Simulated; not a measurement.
System: the radium ion Ra³⁺, configuration [Xe] 4f14 5d10 6s2 6p4 7s1 (high spin). Method: scalar-relativistic Kohn-Sham, PBE, spin-polarised, spherical densities, finite nucleus; computed with the in-house radial solver.

Wanted: the screened charge −r V(r) of the Kohn-Sham potential of spin up.

Close to the nucleus it reaches 87.7, near the nuclear charge 88; inside the finite nucleus, left of the plot, it would fall to zero. It falls through 45.5, midway between the nuclear and the ionic charge, at r = 0.14 bohr, and stands at 3.03 at the end of the plot (r = 11 bohr); the net charge is +3. The exact potential would level off one unit above the net charge.

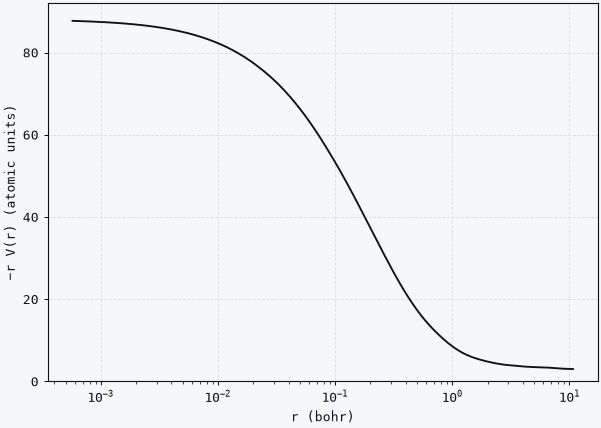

Run time: the run behind this took 0.33 s of wall time on one thread of Intel Xeon Platinum 8488C. The host was shared, so the time is rough.
